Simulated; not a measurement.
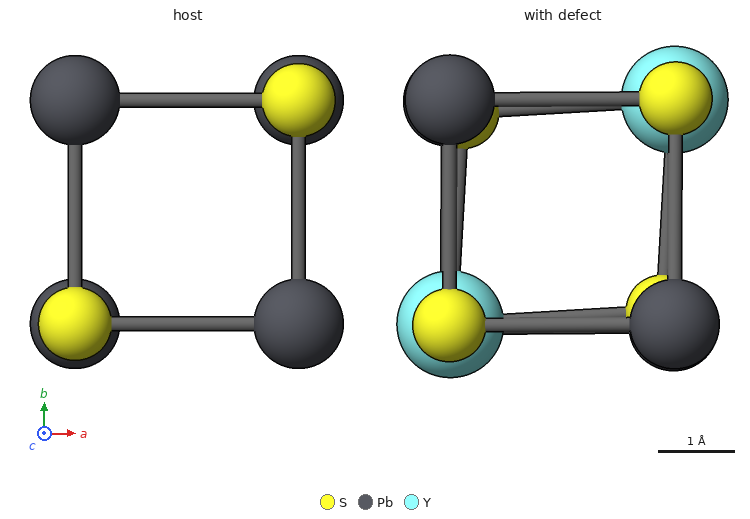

Left: perfect PbS. Right: the same region with a pair of point defects, after relaxing the atoms in a supercell of 64 sites. Style: ball-and-stick. Shown: the atoms within 4.6 Å of one point, along the c axis.

These are results of DFT, PBEsol, PAW, plane waves, not measurements. Set-up: plane-wave cutoff 420 eV; k-point mesh 1 × 1 × 1; mesh shifted by (0.25, 0.25, 0.25); no spin polarisation. Fermi-Dirac smearing of 0.01 eV. The axes drawn are those of the host's conventional cell.

> What kind of defect was made?

Two lead atoms are replaced by yttrium, the two sites 4.2 Å apart.

The charge state of the cell is 0.

> What does the relaxation do around it?

One site: in the host the Pb atom has 6 S at 2.95 Å; the Y atom ends with 6 S at 2.75 to 2.81 Å. The other site: in the host the Pb atom has 6 S at 2.95 Å; the Y atom ends with 6 S at 2.75 to 2.81 Å. Of the host's atoms, a sulfur atom moves furthest from its site, by 0.22 Å.

Cost: the run behind this (64 atoms in its input, 3 SCF iterations) took 14 s (wall time) on one NVIDIA GB300 GPU, with 8 threads of Arm Neoverse V2. The machine was shared, and the program was a development build.
